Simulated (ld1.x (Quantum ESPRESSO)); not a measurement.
# Pseudopotential generation for sulfur: TM, PBEsol

Do these settings give a usable potential? It is generated, then checked for transferability, scattering, ghosts and hardness.

Method: ld1.x (Quantum ESPRESSO) 7.5, PBEsol, scalar-relativistic.

### Step 1. The atom and the settings

Typed settings, in words:

```
element                 : sulfur (S, Z = 16)
type                    : norm-conserving Troullier–Martins (Kleinman–Bylander form)
frozen core             : [Ne]
valence charge          : 6
reference configuration : 3s2 3p4
partial waves           : 3s (bound): rc 1.00 bohr; 3d channel at 0.05 Ry: rc 0.90 bohr; 3p (bound): rc 1.15 bohr
local potential         : the p channel
core correction         : Bessel-smoothed model core inside 0.75 bohr
```

The nodes and maxima of the atom's own shells, from an earlier all-electron run, set the scale for the radii.

All-electron outer shells of the reference configuration (PBEsol, scalar-relativistic, ld1.x):

```json
{"shell": "2s", "level (eV)": "-211.24", "outermost node (bohr)": "0.13", "outermost maximum (bohr)": "0.39"}
{"shell": "2p", "level (eV)": "-156.32", "outermost node (bohr)": "–", "outermost maximum (bohr)": "0.33"}
{"shell": "3s", "level (eV)": "-17.19", "outermost node (bohr)": "0.60", "outermost maximum (bohr)": "1.40"}
{"shell": "3p", "level (eV)": "-6.98", "outermost node (bohr)": "0.58", "outermost maximum (bohr)": "1.61"}
```

### Step 2. Generating the potential

S.in

```
 &input
   title='S', zed=16., rel=1, dft='PBESOL', iswitch=3,
   config='[Ne] 3s2 3p4 3d-2',
   nld=3, rlderiv=1.25, eminld=-3.0, emaxld=5.0, deld=0.02
 /
 &inputp
   pseudotype=2, tm=.true., lloc=1,
   nlcc=.true., new_core_ps=.true., rcore=0.75,
   file_pseudopw='S.UPF', file_wfcaegen='ae.wfc', file_wfcncgen='nc.wfc', file_beta='beta', file_chi='chi'
 /
3
3S  1  0   2.00   0.00  1.00  1.00  0.0
3D  3  2  -2.00   0.05  0.90  0.90  0.0
3P  2  1   4.00   0.00  1.15  1.15  0.0
 &test
   configts(1)='3s2 3p4'
 /
```

Launch:

```
$ ld1.x < S.in > S.out
```

What the program wrote to S.out (without the banner and most projector matrices):

```text
     Program LD1 v.7.5
     --------------------------- All-electron run ----------------------------

     S
     scalar relativistic calculation

     atomic number is 16.00
     dft =PBESOL   lsd =0 sic =0 latt =0  beta=0.20 tr2=1.0E-14
     Exchange-correlation= PBESOL
                           (   1   4  10   8   0   0   0)
     mesh =1151 r(mesh) =  99.72449 a.u. xmin = -7.00 dx = 0.01250
     1 Ry =  13.60569312 eV, c = 137.03599908

     n l     nl                  e(Ry)          e(Ha)          e(eV)
     1 0     1S 1( 2.00)      -176.5249       -88.2625     -2401.7438
     2 0     2S 1( 2.00)       -15.5260        -7.7630      -211.2416
     2 1     2P 1( 6.00)       -11.4892        -5.7446      -156.3181
     3 0     3S 1( 2.00)        -1.2637        -0.6319       -17.1941
     3 1     3P 1( 4.00)        -0.5129        -0.2564        -6.9783

     final scf error:  7.7E-15 reached in  23 iterations

     Etot =    -796.812305 Ry,    -398.406152 Ha,  -10841.183695 eV

     Ekin =     799.688449 Ry,     399.844224 Ha,   10880.315627 eV
     Encl =   -1901.229872 Ry,    -950.614936 Ha,  -25867.550195 eV
     Eh   =     354.340508 Ry,     177.170254 Ha,    4821.048206 eV
     Exc  =     -49.611389 Ry,     -24.805694 Ha,    -674.997333 eV

     normalization and overlap integrals

     s(1S/1S) =  1.000000  <r> =   0.0970  <r2> =    0.0127  r(max) =   0.0633
     s(2S/2S) =  1.000000  <r> =   0.4797  <r2> =    0.2739  r(max) =   0.3877
     s(2P/2P) =  1.000000  <r> =   0.4429  <r2> =    0.2454  r(max) =   0.3254
     s(3S/3S) =  1.000000  <r> =   1.6958  <r2> =    3.3492  r(max) =   1.4048
     s(3P/3P) =  1.000000  <r> =   2.0704  <r2> =    5.1661  r(max) =   1.6119

     ------------------------ End of All-electron run ------------------------

     --------------------- Generating NC pseudopotential ---------------------

      Generating local pot.: lloc=1, matching radius rcloc =   1.1500

      Computing core charge for nlcc:

       r > 0.75 : true rho core
      Core charge pseudized with two Bessel functions
      Integrated core pseudo-charge :   6.48

      Wfc   3S  rcut= 1.002  Using Troullier-Martins method

      Wfc   3D  rcut= 0.907  Using Troullier-Martins method

     ------------------- End of pseudopotential generation -------------------

     [... the all-electron block is printed once more ...]


     Computing logarithmic derivative in   1.24755
     Computing logarithmic derivative in   1.24755
     Computing the partial wave expansion
     R is outside the sphere for l=    0 j= 0.00
       no projector for channel:   1
     R is outside the sphere for l=    2 j= 0.00

     ---------------------- Testing the pseudopotential ----------------------

     S
     scalar relativistic calculation

     atomic number is 16.00   valence charge is  6.00
     dft =PBESOL   lsd =0 sic =0 latt =0  beta=0.20 tr2=1.0E-14
     mesh =1151 r(mesh) =  99.72449 xmin = -7.00 dx = 0.01250

     n l     nl             e AE (Ry)        e PS (Ry)    De AE-PS (Ry)
     1 0     3S   1( 2.00)       -1.26374       -1.26372       -0.00002
     2 1     3P   1( 4.00)       -0.51289       -0.51287       -0.00002

     eps = 1.9E-15  iter = 23

     Etot =    -796.812305 Ry,    -398.406152 Ha,  -10841.183695 eV
     Etotps =   -36.854088 Ry,     -18.427044 Ha,    -501.425406 eV

     Ekin =       7.747610 Ry,       3.873805 Ha,     105.411611 eV
     Encl =     -40.991954 Ry,     -20.495977 Ha,    -557.723951 eV
     Ehrt =      16.787511 Ry,       8.393755 Ha,     228.405723 eV
     Ecxc =     -21.317567 Ry,     -10.658783 Ha,    -290.040273 eV
     (Ecc =     -16.616744 Ry,      -8.308372 Ha,    -226.082316 eV)
     Epseu=       0.920312 Ry,       0.460156 Ha,      12.521484 eV

     ---------------------- End of pseudopotential test ----------------------
```

It took 0.81 s on 1 thread of Neoverse-V2, shared host. This counts the later configuration tests of the new file too.

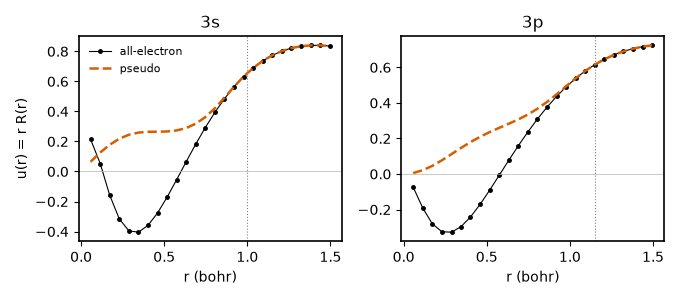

Bound waves of the atom and their pseudo partners (3s, 3p), with the matching radii dotted. The curves join 26 sampled radii.

### Step 3. Testing the new file in other configurations

S.test.in

```
 &input
   title='S', zed=16., rel=1, dft='PBESOL', iswitch=2,
   config='[Ne] 3s2 3p4 3d-2'
 /
 &test
   file_pseudo='S.UPF', nconf=8,
   configts(1)='3s2 3p4',
   configts(2)='3s2 3p3',
   configts(3)='3s2 3p2',
   configts(4)='3s2 3p1',
   configts(5)='3s2 3p3.5',
   configts(6)='3s1 3p5',
   configts(7)='3s1 3p4',
   configts(8)='3s0 3p6'
 /
```

Launch:

```
$ ld1.x < S.test.in > S.test.out
```

S.test.out, the pseudopotential blocks:

```text
     ---------------------- Testing the pseudopotential ----------------------

     S
     scalar relativistic calculation

     atomic number is 16.00   valence charge is  6.00
     dft =PBESOL   lsd =0 sic =0 latt =0  beta=0.20 tr2=1.0E-14
     mesh =1151 r(mesh) =  99.72449 xmin = -7.00 dx = 0.01250

     n l     nl             e AE (Ry)        e PS (Ry)    De AE-PS (Ry)
     1 0     3S   1( 2.00)       -1.26374       -1.26372       -0.00002
     2 1     3P   1( 4.00)       -0.51289       -0.51287       -0.00002

     eps = 1.9E-15  iter = 23

     Etot =    -796.812305 Ry,    -398.406152 Ha,  -10841.183695 eV
     Etotps =   -36.854088 Ry,     -18.427044 Ha,    -501.425406 eV

     Ekin =       7.747610 Ry,       3.873805 Ha,     105.411611 eV
     Encl =     -40.991954 Ry,     -20.495977 Ha,    -557.723951 eV
     Ehrt =      16.787511 Ry,       8.393755 Ha,     228.405723 eV
     Ecxc =     -21.317567 Ry,     -10.658783 Ha,    -290.040273 eV
     (Ecc =     -16.616744 Ry,      -8.308372 Ha,    -226.082316 eV)
     Epseu=       0.920312 Ry,       0.460156 Ha,      12.521484 eV

     ---------------------- End of pseudopotential test ----------------------

     ---------------------- Testing the pseudopotential ----------------------

     S
     scalar relativistic calculation

     atomic number is 16.00   valence charge is  6.00
     dft =PBESOL   lsd =0 sic =0 latt =0  beta=0.20 tr2=1.0E-14
     mesh =1151 r(mesh) =  99.72449 xmin = -7.00 dx = 0.01250

     n l     nl             e AE (Ry)        e PS (Ry)    De AE-PS (Ry)
     1 0     3S   1( 2.00)       -2.02549       -2.02417       -0.00132
     2 1     3P   1( 3.00)       -1.23152       -1.23055       -0.00098

     eps = 8.0E-16  iter = 14

     Etot =    -795.949928 Ry,    -397.974964 Ha,  -10829.450459 eV
     Etotps =   -35.992052 Ry,     -17.996026 Ha,    -489.696810 eV
     dEtot_ae =       0.862377 Ry
     dEtot_ps =       0.862036 Ry,   Delta E=       0.000341 Ry

     Ekin =       7.136975 Ry,       3.568488 Ha,      97.103495 eV
     Encl =     -36.011681 Ry,     -18.005841 Ha,    -489.963881 eV
     Ehrt =      12.576018 Ry,       6.288009 Ha,     171.105441 eV
     Ecxc =     -20.703326 Ry,     -10.351663 Ha,    -281.683099 eV
     (Ecc =     -16.616744 Ry,      -8.308372 Ha,    -226.082316 eV)
     Epseu=       1.009962 Ry,       0.504981 Ha,      13.741233 eV

     ---------------------- End of pseudopotential test ----------------------

     ---------------------- Testing the pseudopotential ----------------------

     S
     scalar relativistic calculation

     atomic number is 16.00   valence charge is  6.00
     dft =PBESOL   lsd =0 sic =0 latt =0  beta=0.20 tr2=1.0E-14
     mesh =1151 r(mesh) =  99.72449 xmin = -7.00 dx = 0.01250

     n l     nl             e AE (Ry)        e PS (Ry)    De AE-PS (Ry)
     1 0     3S   1( 2.00)       -2.88994       -2.88609       -0.00386
     2 1     3P   1( 2.00)       -2.05324       -2.05005       -0.00319

     eps = 6.3E-17  iter = 12

     Etot =    -794.315237 Ry,    -397.157619 Ha,  -10807.209364 eV
     Etotps =   -34.359226 Ry,     -17.179613 Ha,    -467.481086 eV
     dEtot_ae =       2.497067 Ry
     dEtot_ps =       2.494862 Ry,   Delta E=       0.002206 Ry

     Ekin =       6.125256 Ry,       3.062628 Ha,      83.338349 eV
     Encl =     -30.233510 Ry,     -15.116755 Ha,    -411.347863 eV
     Ehrt =       8.599871 Ry,       4.299936 Ha,     117.007209 eV
     Ecxc =     -19.991042 Ry,      -9.995521 Ha,    -271.991980 eV
     (Ecc =     -16.616744 Ry,      -8.308372 Ha,    -226.082316 eV)
     Epseu=       1.140199 Ry,       0.570100 Ha,      15.513199 eV

     ---------------------- End of pseudopotential test ----------------------

     ---------------------- Testing the pseudopotential ----------------------

     S
     scalar relativistic calculation

     atomic number is 16.00   valence charge is  6.00
     dft =PBESOL   lsd =0 sic =0 latt =0  beta=0.20 tr2=1.0E-14
     mesh =1151 r(mesh) =  99.72449 xmin = -7.00 dx = 0.01250

     n l     nl             e AE (Ry)        e PS (Ry)    De AE-PS (Ry)
     1 0     3S   1( 2.00)       -3.83436       -3.82705       -0.00731  !
     2 1     3P   1( 1.00)       -2.95719       -2.95061       -0.00658  !

     eps = 3.2E-16  iter =  9

     Etot =    -791.816308 Ry,    -395.908154 Ha,  -10773.209701 eV
     Etotps =   -31.864954 Ry,     -15.932477 Ha,    -433.544786 eV
     dEtot_ae =       4.995996 Ry
     dEtot_ps =       4.989134 Ry,   Delta E=       0.006863 Ry

     Ekin =       4.701892 Ry,       2.350946 Ha,      63.972497 eV
     Encl =     -23.820437 Ry,     -11.910219 Ha,    -324.093557 eV
     Ehrt =       5.153332 Ry,       2.576666 Ha,      70.114656 eV
     Ecxc =     -19.217598 Ry,      -9.608799 Ha,    -261.468743 eV
     (Ecc =     -16.616744 Ry,      -8.308372 Ha,    -226.082316 eV)
     Epseu=       1.317857 Ry,       0.658929 Ha,      17.930362 eV

     ---------------------- End of pseudopotential test ----------------------

     ---------------------- Testing the pseudopotential ----------------------

     S
     scalar relativistic calculation

     atomic number is 16.00   valence charge is  6.00
     dft =PBESOL   lsd =0 sic =0 latt =0  beta=0.20 tr2=1.0E-14
     mesh =1151 r(mesh) =  99.72449 xmin = -7.00 dx = 0.01250

     n l     nl             e AE (Ry)        e PS (Ry)    De AE-PS (Ry)
     1 0     3S   1( 2.00)       -1.62982       -1.62930       -0.00052
     2 1     3P   1( 3.50)       -0.85756       -0.85721       -0.00036

     eps = 6.7E-15  iter = 17

     Etot =    -796.471035 Ry,    -398.235518 Ha,  -10836.540485 eV
     Etotps =   -36.512876 Ry,     -18.256438 Ha,    -496.782990 eV
     dEtot_ae =       0.341270 Ry
     dEtot_ps =       0.341211 Ry,   Delta E=       0.000058 Ry

     Ekin =       7.492002 Ry,       3.746001 Ha,     101.933878 eV
     Encl =     -38.615545 Ry,     -19.307772 Ha,    -525.391254 eV
     Ehrt =      14.676089 Ry,       7.338045 Ha,     199.678367 eV
     Ecxc =     -21.025576 Ry,     -10.512788 Ha,    -286.067529 eV
     (Ecc =     -16.616744 Ry,      -8.308372 Ha,    -226.082316 eV)
     Epseu=       0.960153 Ry,       0.480077 Ha,      13.063548 eV

     ---------------------- End of pseudopotential test ----------------------

     ---------------------- Testing the pseudopotential ----------------------

     S
     scalar relativistic calculation

     atomic number is 16.00   valence charge is  6.00
     dft =PBESOL   lsd =0 sic =0 latt =0  beta=0.20 tr2=1.0E-14
     mesh =1151 r(mesh) =  99.72449 xmin = -7.00 dx = 0.01250

     n l     nl             e AE (Ry)        e PS (Ry)    De AE-PS (Ry)
     1 0     3S   1( 1.00)       -1.31351       -1.31339       -0.00011
     2 1     3P   1( 5.00)       -0.55342       -0.55312       -0.00030

     eps = 5.1E-15  iter = 21

     Etot =    -796.056770 Ry,    -398.028385 Ha,  -10830.904127 eV
     Etotps =   -36.098453 Ry,     -18.049227 Ha,    -491.144477 eV
     dEtot_ae =       0.755534 Ry
     dEtot_ps =       0.755634 Ry,   Delta E=      -0.000100 Ry

     Ekin =       8.438714 Ry,       4.219357 Ha,     114.814547 eV
     Encl =     -40.314650 Ry,     -20.157325 Ha,    -548.508759 eV
     Ehrt =      16.514938 Ry,       8.257469 Ha,     224.697174 eV
     Ecxc =     -21.216393 Ry,     -10.608197 Ha,    -288.663736 eV
     (Ecc =     -16.616744 Ry,      -8.308372 Ha,    -226.082316 eV)
     Epseu=       0.478939 Ry,       0.239469 Ha,       6.516297 eV

     ---------------------- End of pseudopotential test ----------------------

     ---------------------- Testing the pseudopotential ----------------------

     S
     scalar relativistic calculation

     atomic number is 16.00   valence charge is  6.00
     dft =PBESOL   lsd =0 sic =0 latt =0  beta=0.20 tr2=1.0E-14
     mesh =1151 r(mesh) =  99.72449 xmin = -7.00 dx = 0.01250

     n l     nl             e AE (Ry)        e PS (Ry)    De AE-PS (Ry)
     1 0     3S   1( 1.00)       -2.07407       -2.07270       -0.00137
     2 1     3P   1( 4.00)       -1.27364       -1.27235       -0.00129

     eps = 1.0E-15  iter = 14

     Etot =    -795.152700 Ry,    -397.576350 Ha,  -10818.603624 eV
     Etotps =   -35.195037 Ry,     -17.597519 Ha,    -478.852873 eV
     dEtot_ae =       1.659605 Ry
     dEtot_ps =       1.659051 Ry,   Delta E=       0.000554 Ry

     Ekin =       7.876678 Ry,       3.938339 Ha,     107.167665 eV
     Encl =     -35.335964 Ry,     -17.667982 Ha,    -480.770279 eV
     Ehrt =      12.340311 Ry,       6.170155 Ha,     167.898481 eV
     Ecxc =     -20.599621 Ry,     -10.299810 Ha,    -280.272117 eV
     (Ecc =     -16.616744 Ry,      -8.308372 Ha,    -226.082316 eV)
     Epseu=       0.523559 Ry,       0.261779 Ha,       7.123377 eV

     ---------------------- End of pseudopotential test ----------------------

     ---------------------- Testing the pseudopotential ----------------------

     S
     scalar relativistic calculation

     atomic number is 16.00   valence charge is  6.00
     dft =PBESOL   lsd =0 sic =0 latt =0  beta=0.20 tr2=1.0E-14
     mesh =1151 r(mesh) =  99.72449 xmin = -7.00 dx = 0.01250

     n l     nl             e AE (Ry)        e PS (Ry)    De AE-PS (Ry)
     1 0     3S   1( 0.00)       -1.35969       -1.35965       -0.00004
     2 1     3P   1( 6.00)       -0.59120       -0.59067       -0.00053

     eps = 1.2E-15  iter = 23

     Etot =    -795.292426 Ry,    -397.646213 Ha,  -10820.504693 eV
     Etotps =   -35.333769 Ry,     -17.666885 Ha,    -480.740424 eV
     dEtot_ae =       1.519879 Ry
     dEtot_ps =       1.520318 Ry,   Delta E=      -0.000439 Ry

     Ekin =       9.160576 Ry,       4.580288 Ha,     124.635986 eV
     Encl =     -39.645108 Ry,     -19.822554 Ha,    -539.399178 eV
     Ehrt =      16.270820 Ry,       8.135410 Ha,     221.375787 eV
     Ecxc =     -21.120057 Ry,     -10.560029 Ha,    -287.353019 eV
     (Ecc =     -16.616744 Ry,      -8.308372 Ha,    -226.082316 eV)

     ---------------------- End of pseudopotential test ----------------------
```

Energies count from the reference configuration 3s2 3p4; the error is all-electron less pseudo.

```tsv
valence configuration	charge	ΔE all-electron (eV)	error AE − PS (meV)
3s2 3p3	+1	11.733	+4.6
3s2 3p2	+2	33.974	+30
3s2 3p1	+3	67.974	+93
3s2 3p3.5	+0.5	4.643	+0.8
3s1 3p5	0	10.280	-1.4
3s1 3p4	+1	22.580	+7.5
3s0 3p6	0	20.679	-6.0
```

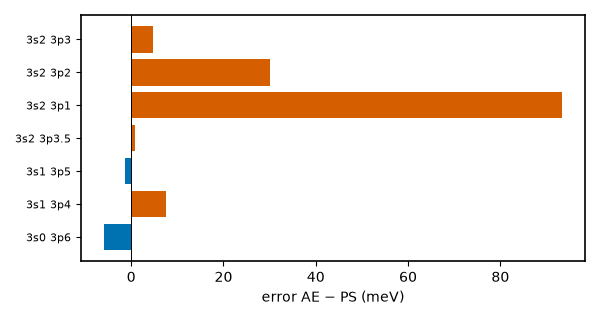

Error of the potential in each test configuration.

### Step 4. Does it scatter like the atom?

Taken from the files of the generation run. The phase is arctan(r·u′/u) with u = r·R, unwrapped, with energies in Ry. A pole is an energy at which the radial function vanishes at the test radius. The pseudo phase is shifted by a multiple of π to meet the all-electron one at the reference energy. Levels narrower than the energy grid can be missing from the poles. The last column is the largest difference on the grid between −1 and +1 Ry.

```tsv
channel	radius (bohr)	reference (Ry)	poles AE	poles PS	window around the reference with phases within 0.05 rad (Ry)	largest difference near zero (rad)
s	1.25	-1.26	none	4.44	below 0.5	0.067
p	1.25	-0.51	none	none	below 1.3	0.023
d	1.25	0.05	none	none	the whole range	0.001
```

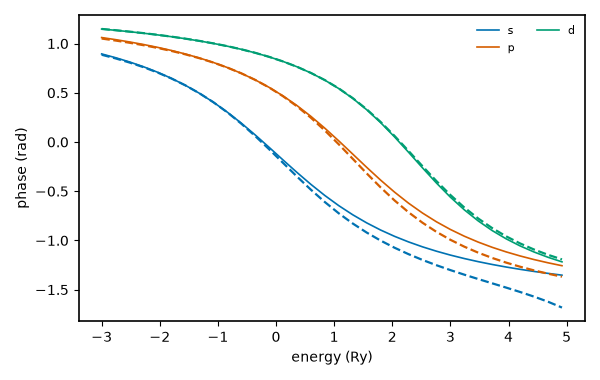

Phases by channel: all-electron solid, pseudo dashed.

### Step 5. Cutoff and ghost test in a Bessel basis

This step uses the generator's waves and projectors in a separate script. Basis: spherical Bessel functions vanishing at 20 bohr, q² up to the cutoff; potential fixed at the reference.

All-electron valence levels (Ry): 3s -1.2637, 3p -0.5129. The lowest levels of each channel (Ry) by cutoff; the last column sums, over occupied levels, occupation times the distance from the level at 400 Ry. A positive value at high cutoff is not a bound level.

| cutoff (Ry) | s #1 | d #1 | p #1 | f #1 | Σ f·Δε (mRy) |
| --- | --- | --- | --- | --- | --- |
| 8 | -1.0207 | 0.0714 | -0.4664 | 0.1175 | 671.7 |
| 15 | -1.1386 | 0.0713 | -0.4771 | 0.1175 | 393.3 |
| 25 | -1.1620 | 0.0712 | -0.4777 | 0.1175 | 344.3 |
| 40 | -1.1858 | 0.0711 | -0.4812 | 0.1175 | 282.3 |
| 55 | -1.2310 | 0.0711 | -0.4951 | 0.1175 | 136.4 |
| 70 | -1.2550 | 0.0711 | -0.5068 | 0.1175 | 41.5 |
| 100 | -1.2600 | 0.0711 | -0.5123 | 0.1175 | 9.7 |
| 140 | -1.2624 | 0.0711 | -0.5126 | 0.1175 | 3.6 |
| 200 | -1.2629 | 0.0711 | -0.5128 | 0.1175 | 1.8 |
| 230 | -1.2633 | 0.0711 | -0.5128 | 0.1175 | 1.0 |
| 300 | -1.2634 | 0.0711 | -0.5129 | 0.1175 | 0.6 |
| 400 | -1.2637 | 0.0711 | -0.5129 | 0.1175 | 0.0 |

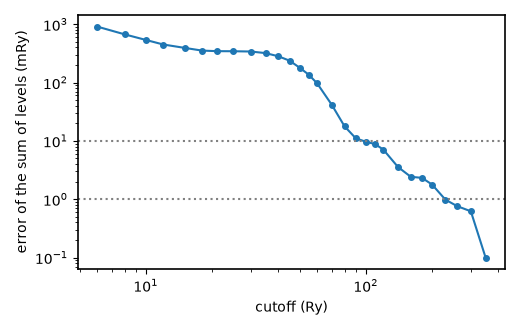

Occupation-weighted error of the valence levels against the cutoff; the dotted lines mark 10 and 1 mRy.

The sum stays within 10 mRy from 100 Ry and within 1 mRy from 230 Ry. The sum leaves out empty levels, which can need more. Ghost test: no level below the all-electron spectrum of its channel (s, d, p, f tested).

### Step 6. Outcome

```
                                                quantity                 value
               cutoffs for 10 and 1 mRy, occupied levels     100 Ry and 230 Ry
                                            bound ghosts            none found
                            largest test error (AE − PS)  +93 meV, for 3s2 3p1
largest phase difference near zero energy, channels read             0.067 rad
```

**Reading.** By total energies transferability is fair: the largest error is 93 meV on 68.0 eV, for 3s2 3p1. That test lies far up in energy; among those under 40 eV, nearer to bonding, the largest error is 30 meV. It counts as hard, with 100 Ry needed at the looser tolerance. The slowest occupied level is 3s: taken alone it needs 180 Ry to come within 1 mRy, against 90 Ry for 3p. It is free of bound ghosts as far as tested. Of the channels read, s scatters worst near zero energy, by up to 0.07 rad. These are tests on the free atom; a crystal test is still owed.
